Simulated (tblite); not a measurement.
# C₆H₈O₂SSi: geometry relaxation (part 3 of 4)

C₆H₈O₂SSi; GFN2-xTB geometry optimisation, gas phase (tblite 0.8.0). It belongs to a series of runs on one base structure; here: H on C replaced by 2-furyl.

Geometry of the input (Å):
```
C  2.9534  0.4721  -0.0704
C  2.1274  1.4461  0.4890
O  0.8834  1.0307  0.3851
C  0.8437  -0.1238  -0.2347
C  -0.3545  -0.9382  -0.5486
C  -1.3299  -0.2008  -1.4499
O  -1.8754  0.8497  -0.7554
Si -2.8400  0.0766  0.4691
S  -1.2908  -1.3642  0.9466
C  2.1317  -0.5418  -0.5350
H  4.0381  0.4881  -0.1473
H  2.4703  2.3754  0.9648
H  -0.1280  -1.8814  -1.0591
H  -0.7482  0.2114  -2.3051
H  -2.1592  -0.8235  -1.8018
H  -3.1774  0.9491  1.5899
H  -3.9863  -0.5484  -0.1672
H  2.4331  -1.4707  -1.0463
```

Trajectory as extended XYZ, continued
```
18
Properties=species:S:1:pos:R:3:forces:R:3 step=53 energy=-819.24202
C     2.8300    0.5166    0.1288    0.0230   0.0020  -0.0490
C     1.8920    1.4190    0.5190   -0.0030  -0.0370   0.0530
O     0.6549    0.9720    0.2405   -0.0050  -0.0690  -0.0010
C     0.7924   -0.2388   -0.3417    0.0130  -0.0250  -0.0390
C    -0.3941   -1.0207   -0.7701    0.0290   0.0120  -0.0360
C    -1.3574   -0.2459   -1.6804    0.0020  -0.0360   0.0610
O    -2.2381    0.5505   -0.9468    0.0330   0.0540   0.0180
Si   -2.5601    0.1702    0.5990   -0.0350   0.0720   0.0380
S    -1.3631   -1.6059    0.6869    0.0580   0.0260  -0.0210
C     2.1161   -0.5646   -0.4387   -0.0060  -0.0220   0.0450
H     3.8926    0.6054    0.2227   -0.0010   0.0100   0.0100
H     1.9892    2.3672    1.0092   -0.0960   0.0240  -0.0360
H    -0.0361   -1.9210   -1.2705   -0.0200  -0.0060  -0.0320
H    -0.8023    0.4077   -2.3639    0.0060  -0.0690   0.0510
H    -1.9391   -0.9680   -2.2654   -0.0190   0.0420  -0.0390
H    -2.0516    1.1945    1.4905    0.0410   0.0430  -0.0020
H    -3.9611   -0.1675    0.7554    0.0130  -0.0570  -0.0330
H     2.5271   -1.4644   -0.8509   -0.0340   0.0350   0.0100
18
Properties=species:S:1:pos:R:3:forces:R:3 step=54 energy=-819.24417
C     2.8299    0.5171    0.1270    0.0030  -0.0020  -0.0330
C     1.8895    1.4165    0.5188   -0.0100  -0.0390   0.0470
O     0.6537    0.9651    0.2419   -0.0110  -0.0400   0.0060
C     0.7935   -0.2449   -0.3399    0.0280   0.0070  -0.0600
C    -0.3942   -1.0216   -0.7715    0.0450   0.0020  -0.0140
C    -1.3560   -0.2427   -1.6799    0.0100  -0.0450   0.0600
O    -2.2337    0.5551   -0.9442    0.0400   0.0470   0.0090
Si   -2.5591    0.1708    0.5999   -0.0170   0.0870   0.0680
S    -1.3565   -1.6036    0.6917    0.0200   0.0480  -0.0470
C     2.1179   -0.5668   -0.4376   -0.0100  -0.0270   0.0290
H     3.8921    0.6070    0.2197    0.0100   0.0180   0.0120
H     1.9796    2.3663    1.0068   -0.0750   0.0260  -0.0290
H    -0.0388   -1.9205   -1.2756   -0.0210  -0.0240  -0.0270
H    -0.7985    0.4101   -2.3648   -0.0280  -0.1010   0.0790
H    -1.9399   -0.9665   -2.2616   -0.0120   0.0710  -0.0490
H    -2.0581    1.2023    1.4906    0.0290   0.0060  -0.0250
H    -3.9598   -0.1719    0.7528    0.0230  -0.0570  -0.0330
H     2.5296   -1.4656   -0.8506   -0.0230   0.0250   0.0070
18
Properties=species:S:1:pos:R:3:forces:R:3 step=56 energy=-819.25081
C     2.8230    0.5229    0.1329   -0.0410  -0.0060   0.0430
C     1.8685    1.4089    0.5239   -0.0200  -0.0130  -0.0010
O     0.6407    0.9425    0.2366   -0.0020   0.0340   0.0180
C     0.7968   -0.2631   -0.3467    0.0330   0.0530  -0.0650
C    -0.3911   -1.0312   -0.7887    0.0230  -0.0350   0.0230
C    -1.3573   -0.2426   -1.6814   -0.0100  -0.0200   0.0270
O    -2.2057    0.5773   -0.9350    0.0340   0.0110   0.0280
Si   -2.5390    0.1836    0.6062    0.0190  -0.0070   0.0410
S    -1.3427   -1.6065    0.6836   -0.0840   0.0980  -0.0490
C     2.1246   -0.5724   -0.4279    0.0020  -0.0050  -0.0290
H     3.8847    0.6230    0.2298   -0.0190   0.0190   0.0180
H     1.9321    2.3653    1.0041   -0.0240  -0.0010  -0.0230
H    -0.0473   -1.9247   -1.3098   -0.0060  -0.0450   0.0170
H    -0.8029    0.3956   -2.3827   -0.0390  -0.1070   0.0780
H    -1.9662   -0.9630   -2.2435    0.0150   0.0970  -0.0440
H    -2.0320    1.2161    1.4910    0.0280  -0.0020  -0.0070
H    -3.9430   -0.1582    0.7641    0.0850  -0.0460  -0.0440
H     2.5480   -1.4672   -0.8329    0.0050  -0.0250  -0.0290
18
Properties=species:S:1:pos:R:3:forces:R:3 step=58 energy=-819.25544
C     2.8134    0.5275    0.1467   -0.0330  -0.0090   0.0500
C     1.8489    1.4059    0.5311   -0.0230   0.0140  -0.0380
O     0.6278    0.9331    0.2282   -0.0080   0.0190  -0.0170
C     0.7974   -0.2686   -0.3599   -0.0100   0.0100  -0.0190
C    -0.3874   -1.0419   -0.8052   -0.0260  -0.0120   0.0070
C    -1.3627   -0.2511   -1.6830   -0.0180   0.0330   0.0040
O    -2.1762    0.5949   -0.9270    0.0060   0.0070   0.0320
Si   -2.5135    0.1967    0.6125    0.0630  -0.0380  -0.0130
S    -1.3426   -1.6113    0.6659   -0.0530   0.0270   0.0000
C     2.1272   -0.5728   -0.4215    0.0050   0.0170  -0.0360
H     3.8745    0.6361    0.2504   -0.0520   0.0080   0.0280
H     1.8936    2.3678    1.0035    0.0130  -0.0250  -0.0100
H    -0.0480   -1.9297   -1.3401   -0.0030  -0.0360   0.0790
H    -0.8170    0.3667   -2.4030    0.0340  -0.0140  -0.0010
H    -1.9977   -0.9603   -2.2287    0.0100   0.0350  -0.0100
H    -1.9866    1.2156    1.4977    0.0320   0.0250   0.0190
H    -3.9182   -0.1338    0.7726    0.0480  -0.0480  -0.0320
H     2.5585   -1.4683   -0.8167    0.0130  -0.0130  -0.0440
18
Properties=species:S:1:pos:R:3:forces:R:3 step=60 energy=-819.25774
C     2.8050    0.5278    0.1568   -0.0130  -0.0100  -0.0030
C     1.8382    1.4072    0.5316   -0.0240   0.0040  -0.0190
O     0.6199    0.9340    0.2219   -0.0280  -0.0160  -0.0510
C     0.7944   -0.2669   -0.3674   -0.0290  -0.0270   0.0030
C    -0.3873   -1.0463   -0.8124   -0.0260   0.0080   0.0050
C    -1.3659   -0.2553   -1.6851    0.0160   0.0220  -0.0070
O    -2.1639    0.6000   -0.9244    0.0050   0.0270   0.0100
Si   -2.4934    0.2014    0.6164    0.0230   0.0220  -0.0070
S    -1.3464   -1.6153    0.6559    0.0210  -0.0510   0.0250
C     2.1247   -0.5714   -0.4212   -0.0160   0.0050  -0.0110
H     3.8645    0.6392    0.2661   -0.0240   0.0050   0.0340
H     1.8775    2.3689    1.0037    0.0250  -0.0090   0.0030
H    -0.0428   -1.9325   -1.3473   -0.0240  -0.0290   0.0800
H    -0.8209    0.3499   -2.4137    0.0600   0.0550  -0.0290
H    -2.0095   -0.9586   -2.2262   -0.0190  -0.0080   0.0060
H    -1.9608    1.2139    1.5060    0.0370   0.0180   0.0050
H    -3.8984   -0.1203    0.7768    0.0080  -0.0500  -0.0190
H     2.5563   -1.4694   -0.8140    0.0080   0.0350  -0.0250
18
Properties=species:S:1:pos:R:3:forces:R:3 step=62 energy=-819.26084
C     2.7937    0.5271    0.1649   -0.0010   0.0040  -0.0580
C     1.8233    1.4067    0.5284   -0.0230  -0.0190   0.0140
O     0.6088    0.9293    0.2128   -0.0380  -0.0040  -0.0500
C     0.7903   -0.2710   -0.3745   -0.0240  -0.0190   0.0080
C    -0.3900   -1.0516   -0.8182   -0.0090  -0.0060   0.0240
C    -1.3653   -0.2534   -1.6876    0.0480  -0.0150  -0.0180
O    -2.1514    0.6075   -0.9205    0.0370   0.0230  -0.0340
Si   -2.4713    0.2077    0.6217   -0.0520   0.0630   0.0170
S    -1.3453   -1.6180    0.6522    0.0480  -0.0740   0.0400
C     2.1215   -0.5719   -0.4230   -0.0320  -0.0180   0.0130
H     3.8506    0.6436    0.2816    0.0240   0.0010   0.0350
H     1.8581    2.3674    1.0013    0.0240   0.0110   0.0120
H    -0.0427   -1.9408   -1.3449   -0.0460  -0.0290   0.0280
H    -0.8111    0.3415   -2.4189    0.0190   0.0800  -0.0060
H    -2.0160   -0.9502   -2.2282   -0.0330  -0.0100   0.0130
H    -1.9414    1.2235    1.5123    0.0310  -0.0210  -0.0270
H    -3.8756   -0.1220    0.7815    0.0140  -0.0260  -0.0070
H     2.5549   -1.4690   -0.8173    0.0130   0.0570  -0.0050
18
Properties=species:S:1:pos:R:3:forces:R:3 step=63 energy=-819.26252
C     2.7883    0.5269    0.1668    0.0010   0.0160  -0.0670
C     1.8152    1.4049    0.5266   -0.0150  -0.0210   0.0180
O     0.6027    0.9246    0.2075   -0.0250   0.0150  -0.0290
C     0.7887   -0.2757   -0.3778   -0.0120  -0.0020   0.0090
C    -0.3920   -1.0552   -0.8196   -0.0030  -0.0180   0.0270
C    -1.3630   -0.2507   -1.6883    0.0420  -0.0250  -0.0190
O    -2.1437    0.6132   -0.9179    0.0500   0.0080  -0.0460
Si   -2.4638    0.2119    0.6240   -0.0630   0.0450   0.0190
S    -1.3428   -1.6184    0.6540    0.0280  -0.0450   0.0400
C     2.1206   -0.5729   -0.4243   -0.0290  -0.0220   0.0190
H     3.8442    0.6471    0.2876    0.0290  -0.0050   0.0310
H     1.8494    2.3657    0.9992    0.0120   0.0110   0.0120
H    -0.0478   -1.9479   -1.3413   -0.0440  -0.0270  -0.0030
H    -0.8022    0.3419   -2.4183   -0.0170   0.0620   0.0170
H    -2.0190   -0.9428   -2.2295   -0.0180   0.0040   0.0140
H    -1.9347    1.2315    1.5120    0.0190  -0.0390  -0.0360
H    -3.8664   -0.1307    0.7828    0.0300  -0.0020  -0.0040
H     2.5576   -1.4672   -0.8201    0.0140   0.0440  -0.0020
18
Properties=species:S:1:pos:R:3:forces:R:3 step=65 energy=-819.26420
C     2.7851    0.5281    0.1655    0.0000   0.0210  -0.0360
C     1.8088    1.4022    0.5263    0.0060   0.0040  -0.0060
O     0.5977    0.9206    0.2023    0.0100   0.0150   0.0090
C     0.7877   -0.2807   -0.3804    0.0040   0.0040   0.0090
C    -0.3943   -1.0598   -0.8186   -0.0010  -0.0170   0.0060
C    -1.3595   -0.2488   -1.6881    0.0010  -0.0070  -0.0060
O    -2.1335    0.6203   -0.9155    0.0290  -0.0100  -0.0160
Si   -2.4635    0.2159    0.6243    0.0000  -0.0110  -0.0090
S    -1.3403   -1.6184    0.6593   -0.0160   0.0200   0.0220
C     2.1203   -0.5739   -0.4248   -0.0070  -0.0050   0.0130
H     3.8410    0.6513    0.2916   -0.0030  -0.0130   0.0180
H     1.8463    2.3641    0.9973   -0.0170  -0.0010   0.0070
H    -0.0586   -1.9568   -1.3382   -0.0170  -0.0150  -0.0130
H    -0.7956    0.3458   -2.4158   -0.0340   0.0100   0.0300
H    -2.0244   -0.9345   -2.2278    0.0190   0.0160   0.0060
H    -1.9290    1.2362    1.5072    0.0010  -0.0350  -0.0210
H    -3.8624   -0.1424    0.7809    0.0250   0.0200  -0.0030
H     2.5653   -1.4628   -0.8219    0.0020   0.0060  -0.0100
18
Properties=species:S:1:pos:R:3:forces:R:3 step=67 energy=-819.26464
C     2.7837    0.5300    0.1655   -0.0020   0.0080  -0.0050
C     1.8064    1.4028    0.5269    0.0050   0.0130  -0.0190
O     0.5958    0.9218    0.2002    0.0140  -0.0120   0.0090
C     0.7866   -0.2805   -0.3816    0.0070  -0.0070   0.0080
C    -0.3946   -1.0621   -0.8201    0.0010  -0.0020  -0.0020
C    -1.3600   -0.2510   -1.6891   -0.0090   0.0060   0.0100
O    -2.1284    0.6218   -0.9158    0.0000  -0.0040   0.0090
Si   -2.4603    0.2166    0.6235    0.0280  -0.0120  -0.0190
S    -1.3418   -1.6206    0.6583   -0.0050   0.0220   0.0020
C     2.1196   -0.5735   -0.4231    0.0010   0.0090   0.0000
H     3.8394    0.6520    0.2974   -0.0170  -0.0130   0.0060
H     1.8435    2.3647    0.9986   -0.0200  -0.0040   0.0020
H    -0.0607   -1.9588   -1.3419   -0.0060  -0.0060   0.0050
H    -0.8001    0.3437   -2.4188   -0.0080   0.0010   0.0140
H    -2.0293   -0.9350   -2.2249    0.0200   0.0030  -0.0010
H    -1.9176    1.2314    1.5062    0.0000  -0.0180  -0.0080
H    -3.8590   -0.1362    0.7822    0.0010   0.0140  -0.0030
H     2.5681   -1.4608   -0.8199   -0.0090   0.0010  -0.0090
18
Properties=species:S:1:pos:R:3:forces:R:3 step=69 energy=-819.26492
C     2.7807    0.5317    0.1664   -0.0020  -0.0030   0.0130
C     1.8026    1.4042    0.5257   -0.0080   0.0050  -0.0090
O     0.5931    0.9215    0.1979   -0.0040  -0.0170   0.0020
C     0.7852   -0.2812   -0.3826    0.0040  -0.0070   0.0010
C    -0.3950   -1.0641   -0.8225    0.0060   0.0030   0.0050
C    -1.3607   -0.2524   -1.6907    0.0040   0.0020   0.0130
O    -2.1261    0.6215   -0.9167   -0.0120   0.0020   0.0130
Si   -2.4525    0.2175    0.6238    0.0000   0.0080  -0.0050
S    -1.3428   -1.6226    0.6561    0.0150   0.0020  -0.0070
C     2.1183   -0.5732   -0.4217    0.0050   0.0100  -0.0110
H     3.8353    0.6518    0.3054   -0.0020  -0.0060  -0.0050
H     1.8354    2.3650    0.9997   -0.0090   0.0000  -0.0030
H    -0.0604   -1.9607   -1.3444   -0.0070   0.0000   0.0080
H    -0.8027    0.3423   -2.4210    0.0110   0.0050   0.0010
H    -2.0304   -0.9357   -2.2259    0.0060  -0.0060  -0.0030
H    -1.9039    1.2290    1.5064    0.0020  -0.0130  -0.0080
H    -3.8523   -0.1284    0.7872   -0.0020   0.0120  -0.0030
H     2.5676   -1.4598   -0.8194   -0.0070   0.0020  -0.0020
18
Properties=species:S:1:pos:R:3:forces:R:3 step=71 energy=-819.26507
C     2.7790    0.5322    0.1671   -0.0050  -0.0020   0.0110
C     1.8000    1.4046    0.5242   -0.0110  -0.0080   0.0060
O     0.5912    0.9196    0.1970   -0.0090  -0.0010   0.0000
C     0.7847   -0.2829   -0.3827    0.0040   0.0040  -0.0060
C    -0.3953   -1.0649   -0.8233    0.0040  -0.0010   0.0060
C    -1.3602   -0.2520   -1.6913    0.0060  -0.0020   0.0020
O    -2.1282    0.6199   -0.9174   -0.0040  -0.0040  -0.0010
Si   -2.4494    0.2182    0.6244   -0.0180   0.0080   0.0070
S    -1.3420   -1.6229    0.6555    0.0080  -0.0040   0.0010
C     2.1180   -0.5731   -0.4218    0.0030   0.0030  -0.0090
H     3.8331    0.6513    0.3087    0.0070   0.0010  -0.0090
H     1.8297    2.3648    0.9997   -0.0010   0.0020  -0.0050
H    -0.0612   -1.9620   -1.3442   -0.0070  -0.0010   0.0000
H    -0.8012    0.3446   -2.4197    0.0080   0.0010   0.0070
H    -2.0274   -0.9356   -2.2296    0.0020   0.0020   0.0030
H    -1.8970    1.2297    1.5048    0.0000  -0.0150  -0.0070
H    -3.8496   -0.1258    0.7922    0.0100   0.0150  -0.0040
H     2.5669   -1.4594   -0.8201    0.0020  -0.0010   0.0000
18
Properties=species:S:1:pos:R:3:forces:R:3 step=73 energy=-819.26517
C     2.7781    0.5326    0.1680   -0.0030   0.0000   0.0000
C     1.7982    1.4046    0.5240   -0.0030  -0.0090   0.0140
O     0.5898    0.9185    0.1970    0.0000   0.0050  -0.0030
C     0.7848   -0.2837   -0.3828    0.0010   0.0050  -0.0090
C    -0.3953   -1.0654   -0.8230   -0.0020  -0.0020  -0.0010
C    -1.3595   -0.2519   -1.6914   -0.0010   0.0000  -0.0040
O    -2.1314    0.6175   -0.9182    0.0000  -0.0070  -0.0060
Si   -2.4497    0.2182    0.6247   -0.0030  -0.0030   0.0020
S    -1.3411   -1.6229    0.6558   -0.0050  -0.0010   0.0070
C     2.1182   -0.5725   -0.4225    0.0000  -0.0030   0.0010
H     3.8326    0.6508    0.3097   -0.0020   0.0080  -0.0080
H     1.8270    2.3650    0.9992    0.0000   0.0000  -0.0040
H    -0.0629   -1.9628   -1.3444    0.0000  -0.0020  -0.0010
H    -0.7993    0.3471   -2.4172    0.0050  -0.0010   0.0100
H    -2.0242   -0.9354   -2.2332    0.0020   0.0050   0.0060
H    -1.8915    1.2288    1.5018   -0.0010  -0.0060   0.0030
H    -3.8497   -0.1233    0.7966    0.0060   0.0120  -0.0050
H     2.5671   -1.4588   -0.8205    0.0060  -0.0010  -0.0010
18
Properties=species:S:1:pos:R:3:forces:R:3 step=74 energy=-819.26521
C     2.7777    0.5328    0.1686   -0.0010  -0.0010  -0.0040
C     1.7975    1.4045    0.5245    0.0010  -0.0060   0.0120
O     0.5893    0.9184    0.1968    0.0030   0.0020  -0.0030
C     0.7847   -0.2836   -0.3832   -0.0010   0.0020  -0.0070
C    -0.3953   -1.0656   -0.8231   -0.0030  -0.0010  -0.0030
C    -1.3594   -0.2521   -1.6915   -0.0030   0.0010  -0.0030
O    -2.1322    0.6166   -0.9186   -0.0010  -0.0050  -0.0040
Si   -2.4496    0.2181    0.6247    0.0070  -0.0050  -0.0030
S    -1.3411   -1.6232    0.6557   -0.0060   0.0000   0.0060
C     2.1182   -0.5722   -0.4226   -0.0020  -0.0040   0.0040
H     3.8323    0.6509    0.3101   -0.0060   0.0090  -0.0070
H     1.8262    2.3651    0.9991   -0.0010   0.0000  -0.0030
H    -0.0634   -1.9630   -1.3449    0.0030  -0.0020   0.0020
H    -0.7989    0.3472   -2.4167    0.0050   0.0000   0.0080
H    -2.0237   -0.9353   -2.2339    0.0010   0.0020   0.0040
H    -1.8889    1.2277    1.5010   -0.0010  -0.0010   0.0070
H    -3.8495   -0.1214    0.7980    0.0000   0.0090  -0.0050
H     2.5674   -1.4586   -0.8203    0.0050   0.0000  -0.0020
18
Properties=species:S:1:pos:R:3:forces:R:3 step=76 energy=-819.26526
C     2.7765    0.5330    0.1699    0.0010  -0.0020  -0.0050
C     1.7957    1.4040    0.5257    0.0030   0.0010   0.0020
O     0.5881    0.9183    0.1957    0.0020  -0.0040  -0.0010
C     0.7843   -0.2836   -0.3846   -0.0030  -0.0050   0.0010
C    -0.3955   -1.0663   -0.8240   -0.0030  -0.0020  -0.0010
C    -1.3596   -0.2526   -1.6921    0.0000  -0.0010   0.0020
O    -2.1328    0.6156   -0.9192   -0.0020   0.0000   0.0010
Si   -2.4477    0.2182    0.6249    0.0130  -0.0010  -0.0060
S    -1.3414   -1.6243    0.6551    0.0000   0.0010  -0.0010
C     2.1180   -0.5720   -0.4225   -0.0030  -0.0030   0.0050
H     3.8310    0.6518    0.3112   -0.0050   0.0070  -0.0030
H     1.8238    2.3654    0.9989   -0.0010  -0.0020   0.0010
H    -0.0636   -1.9635   -1.3460    0.0030  -0.0010   0.0030
H    -0.7983    0.3467   -2.4165    0.0040   0.0040   0.0030
H    -2.0239   -0.9354   -2.2344   -0.0020  -0.0030  -0.0040
H    -1.8836    1.2260    1.5008    0.0010   0.0030   0.0100
H    -3.8478   -0.1166    0.8002   -0.0100   0.0040  -0.0040
H     2.5681   -1.4582   -0.8198    0.0020   0.0040  -0.0010
18
Properties=species:S:1:pos:R:3:forces:R:3 step=78 energy=-819.26530
C     2.7756    0.5330    0.1701    0.0000   0.0000  -0.0010
C     1.7944    1.4034    0.5263   -0.0010   0.0030  -0.0070
O     0.5873    0.9174    0.1950   -0.0030  -0.0030   0.0040
C     0.7841   -0.2842   -0.3854   -0.0020  -0.0040   0.0070
C    -0.3957   -1.0669   -0.8245    0.0000  -0.0030   0.0020
C    -1.3595   -0.2526   -1.6924    0.0020  -0.0030   0.0010
O    -2.1332    0.6150   -0.9196    0.0010   0.0000   0.0010
Si   -2.4458    0.2185    0.6251    0.0010   0.0040   0.0010
S    -1.3414   -1.6248    0.6549    0.0020   0.0000  -0.0020
C     2.1178   -0.5724   -0.4222    0.0000   0.0000  -0.0010
H     3.8297    0.6531    0.3115    0.0020   0.0050  -0.0020
H     1.8213    2.3651    0.9987    0.0020  -0.0020   0.0030
H    -0.0634   -1.9642   -1.3460    0.0000  -0.0020  -0.0010
H    -0.7975    0.3474   -2.4157    0.0000   0.0000   0.0000
H    -2.0234   -0.9355   -2.2349   -0.0020   0.0000  -0.0080
H    -1.8813    1.2258    1.5015    0.0020   0.0010   0.0060
H    -3.8466   -0.1139    0.8011   -0.0060   0.0030  -0.0040
H     2.5687   -1.4580   -0.8199    0.0020   0.0020  -0.0010
```

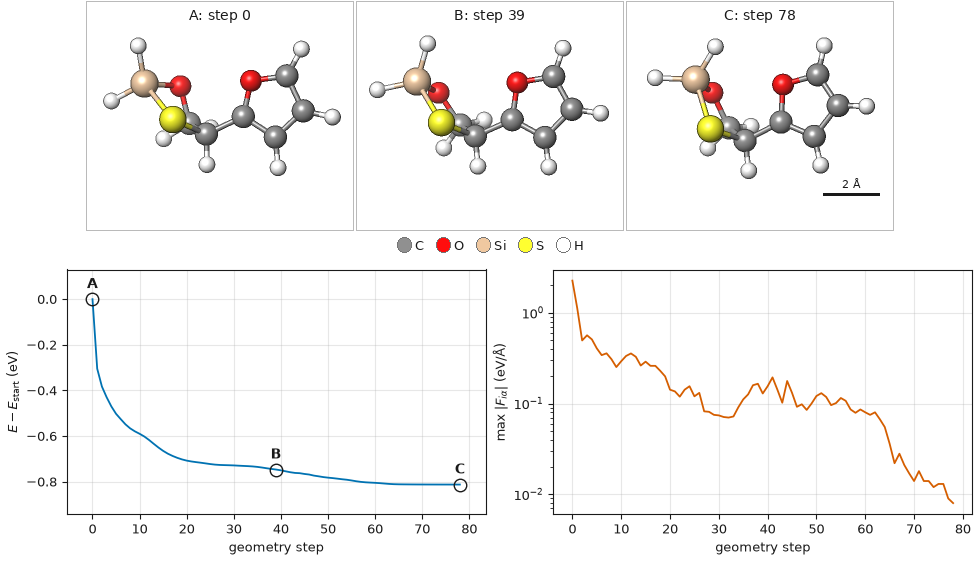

Frames of the relaxation (ball-and-stick view, seen at a tilt) above the curves, on which the letters mark them (steps are counted from 0).

The GFN2-xTB geometry optimisation behind this (18 atoms in its input) needed 1.4 s of wall time on one thread of Arm Neoverse N1, with a peak memory of 0.18 GiB. The host was shared, so the time is rough.
